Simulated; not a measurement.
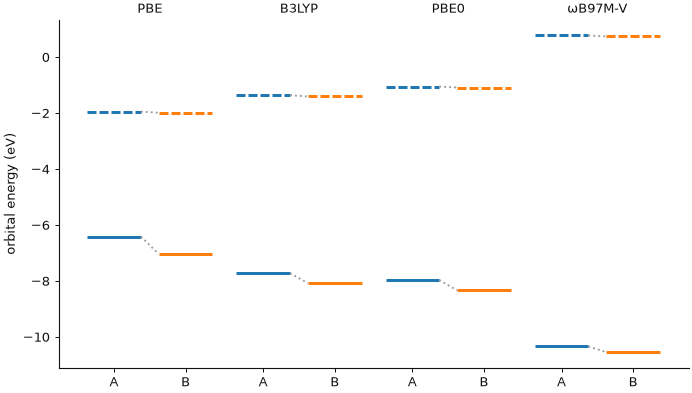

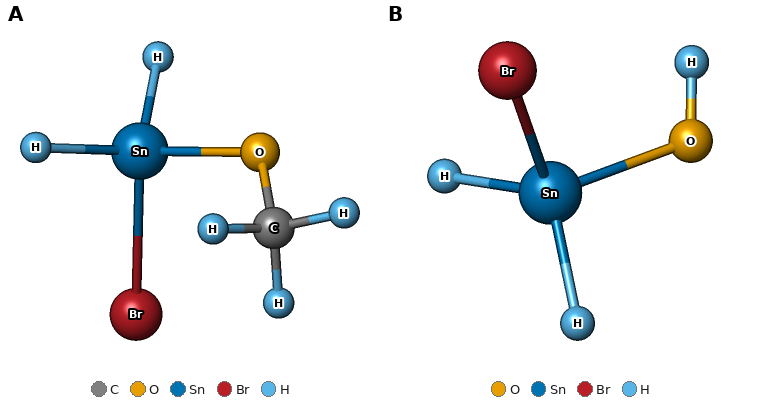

One change: A, CH₅BrOSn (SMILES C[O][SnH2][Br]), becomes B, SnH₃OBr (SMILES [OH][SnH2][Br]). CH₃ on O is replaced by H. HOMO (solid) and LUMO (dashed) computed in def2-TZVPP at PBE0-D4/def2-TZVP geometries, both minima by their frequencies, gas phase. Empty levels above zero depend strongly on the basis.

What does the change do to HOMO and LUMO?

PBE: the HOMO falls by 0.62 eV, the LUMO falls by 0.04 eV, and the separation goes from 4.47 to 5.05 eV. B3LYP: the HOMO falls by 0.35 eV, the LUMO falls by 0.05 eV, and the separation goes from 6.37 to 6.67 eV. PBE0: the HOMO falls by 0.37 eV, the LUMO falls by 0.04 eV, and the separation goes from 6.91 to 7.25 eV. ωB97M-V: the HOMO falls by 0.20 eV, the LUMO falls by 0.03 eV, and the separation goes from 11.12 to 11.29 eV.

Do the functionals agree on the effect?

They agree on the direction for both levels; the HOMO shift lies between −0.62 and −0.20 eV and the LUMO shift between −0.05 and −0.03 eV, while the separations themselves differ by up to 6.6 eV between functionals.

Note: core potentials past krypton; spin-orbit coupling is left out, and with Sn it can shift these values; one conformer of each flexible molecule.
